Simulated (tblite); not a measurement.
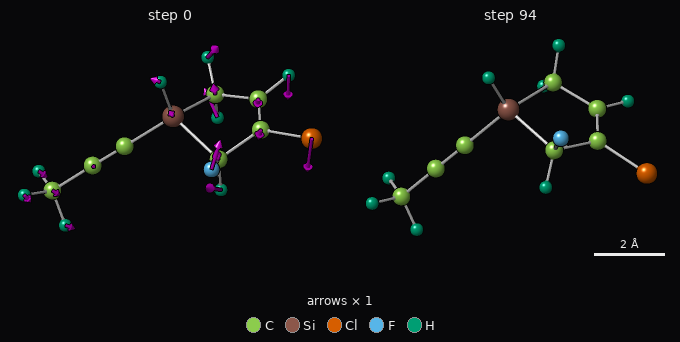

The structure of C7H8ClFSi before (left) and after (right) a relaxation, at one scale. The purple arrows give the displacements, at their true length.

Style: ball-and-stick. Shown from a free direction.

These are results of GFN2-xTB geometry optimisation, gas phase in tblite, not measurements. 

Summarise the run.

After 94 geometry steps the energy has fallen by 60.4 kJ/mol. The largest move after the best rigid fit is that of the Cl atom, 1.35 Å. By element the largest moves are Cl 1.35 Å, H 1.04 Å, F 0.98 Å, C 0.43 Å, Si 0.27 Å. Among the contacts that change: C–C 1.272 → 1.325 Å, C–Cl 1.785 → 1.732 Å, C–H 1.132 → 1.080 Å, C–C 1.491 → 1.443 Å. Bond angles that change, for instance: F–C–H 114.5° → 105.1°, Si–C–C 97.6° → 103.6°, Si–C–H 110.3° → 116.1°. Among other motions, torsion angles change about C–Si by about 40°, C–Si by about 40°, C–C by about 30°.

Cost: the GFN2-xTB geometry optimisation behind this (18 atoms in its input) took 3.4 s of wall time on one thread of AMD EPYC, with a peak memory of 0.18 GiB. The host was shared, so the time is rough.
